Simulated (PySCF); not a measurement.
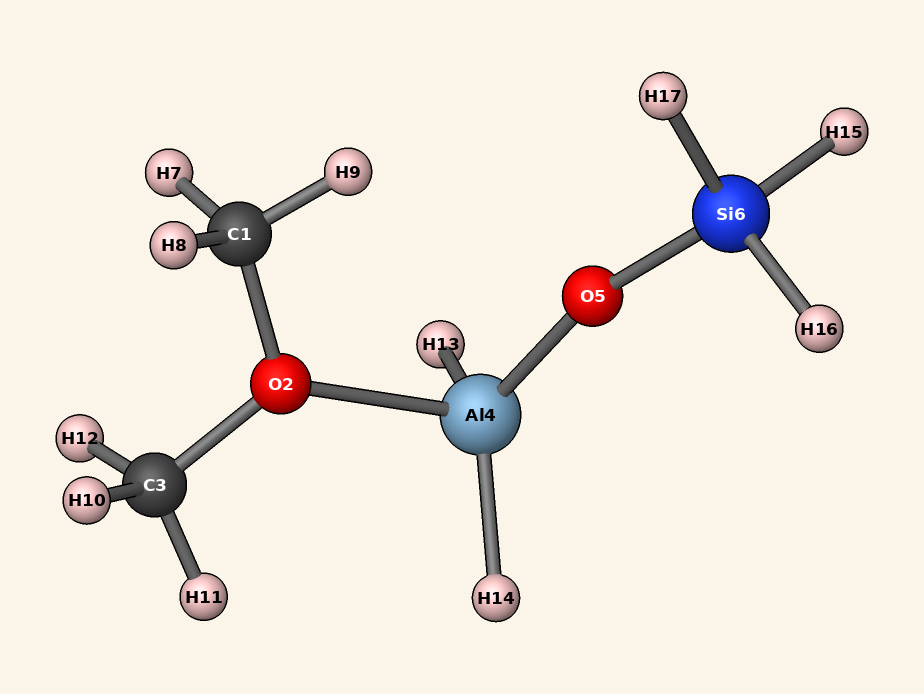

The questions are on IAO charges. The computed structure is the end point of a PBE0-D3(BJ)/def2-SVP optimisation. No frequency run is at hand to confirm it as a minimum. Properties computed with PBE0/pcSseg-1 in chloroform (IEF-PCM) (PySCF 2.14.0).

Give the IAO charges atom by atom.

```tsv
atom	value (e)
C1	−0.20
O2	−0.33
C3	−0.20
Al4	0.82
O5	−0.91
Si6	0.86
H7	0.15
H8	0.16
H9	0.18
H10	0.16
H11	0.17
H12	0.15
H13	−0.27
H14	−0.27
H15	−0.16
H16	−0.16
H17	−0.16
```

The PBE0/pcSseg-1 NMR shielding run behind this (17 atoms in its input) took 17 s (wall time) on one thread of Intel Xeon 6975P-C, with a peak memory of 0.94 GiB. The host was shared with other jobs.
